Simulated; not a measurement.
C4H14In2O2

Input file:

```
crystal:
  periodic: [false, false, false]
  atoms:
    - {symbol: In, position_ang: [-1.266242, -1.130985, -0.573702]}
    - {symbol: H, position_ang: [-1.094011, -2.678762, -1.317167]}
    - {symbol: H, position_ang: [-2.583784, -0.088304, -0.133277]}
    - {symbol: O, position_ang: [0.273293, 0.161756, -1.483047]}
    - {symbol: C, position_ang: [-0.102871, 1.389804, -2.099077]}
    - {symbol: C, position_ang: [1.074724, 2.018987, -2.830416]}
    - {symbol: In, position_ang: [1.783159, 0.169940, 0.124544]}
    - {symbol: H, position_ang: [3.019404, -0.941215, -0.338227]}
    - {symbol: H, position_ang: [1.716241, 1.735915, 0.872801]}
    - {symbol: O, position_ang: [0.201381, -1.042200, 1.069055]}
    - {symbol: C, position_ang: [-0.232195, -0.760784, 2.395029]}
    - {symbol: C, position_ang: [-1.169790, -1.845899, 2.907310]}
    - {symbol: H, position_ang: [-0.925439, 1.191419, -2.825581]}
    - {symbol: H, position_ang: [-0.512177, 2.110246, -1.348563]}
    - {symbol: H, position_ang: [1.895737, 2.268521, -2.123459]}
    - {symbol: H, position_ang: [0.775139, 2.960450, -3.332581]}
    - {symbol: H, position_ang: [1.477763, 1.325911, -3.594581]}
    - {symbol: H, position_ang: [0.660099, -0.700337, 3.061712]}
    - {symbol: H, position_ang: [-0.737269, 0.235506, 2.453713]}
    - {symbol: H, position_ang: [-1.485849, -1.641390, 3.950209]}
    - {symbol: H, position_ang: [-2.091434, -1.901167, 2.287659]}
    - {symbol: H, position_ang: [-0.675889, -2.837415, 2.877635]}
basis:
  gaussian: {orbitals: def2-TZVP, initial_orbitals: start.molden}
hamiltonian: {xc: pbe0, dispersion: d4}
scf: {omitted_lower_state_checks: [starts]}
output: {forces: true, orbitals: {seedname: orbitals}}
```

Run with:

```sh
dft run in.yaml --threads 2 --pin off --events-out ev --progress --plain --max-ram 32768MiB --backend cuda --devices 0, --max-vram 18GiB
```

Geometry: PBE-D4/def2-SVP; core potentials replace the inner electrons of In; not at a stationary point (largest force 0.6 eV/Å).

All numbers below come from RKS PBE0-D4/def2-TZVP.

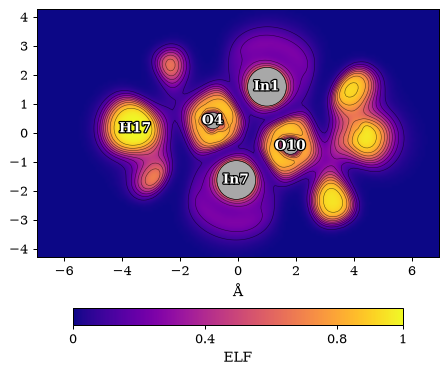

Figure 1. Electron localisation function on the plane of atoms In1, O10 and In7. Grey discs cover the atomic cores.

Question: Interpret the plot.

Answer: The section cuts through In, O and H sites.
In–O (2.20 Å): the ELF peaks at about 0.85 in the valence shell of O, 0.6 Å from its nucleus, and drops to about 0.10 between the two atoms.

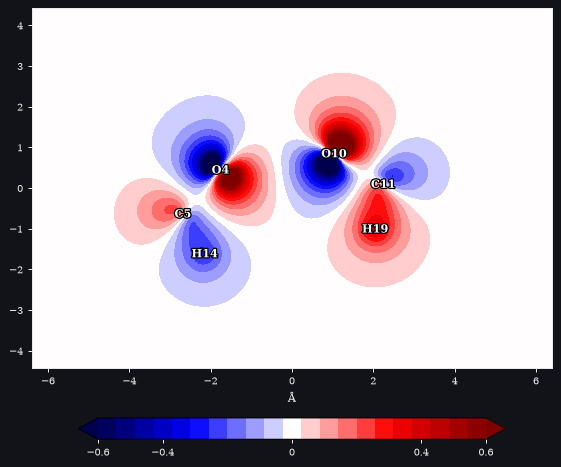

Figure 2. One frontier orbital on the plane of atoms O10, C11 and H19 (values in Å⁻³ᐟ²; the overall sign is arbitrary).

Question: Which orbital is it: HOMO or LUMO?

Answer: The HOMO, at −7.66 eV. By Hirshfeld shares it lies mainly on O4 (about 30 %), O10 (about 30 %), C11 (about 5 %) and C5 (about 5 %).

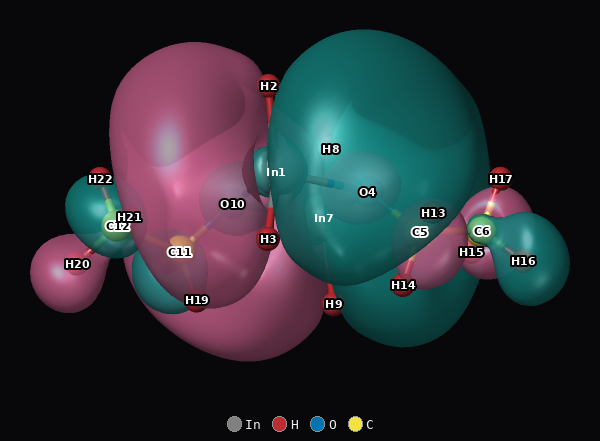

Figure 3. The LUMO at ±0.03 Å⁻³ᐟ² (teal and pink are the two phases), seen from one side.

Question: Where does this orbital lie, and at what energy?

Answer: Its weight (Hirshfeld) is mainly on In1 (about 30 %) and In7 (about 30 %). Its energy is −0.59 eV.

Timing: the PBE0-D4/def2-TZVP single point behind this (22 atoms in its input) took 6.5 s of wall time on one NVIDIA H100 GPU, with 2 threads of AMD EPYC 7R13. The host and GPU were shared, and the program was a development build.
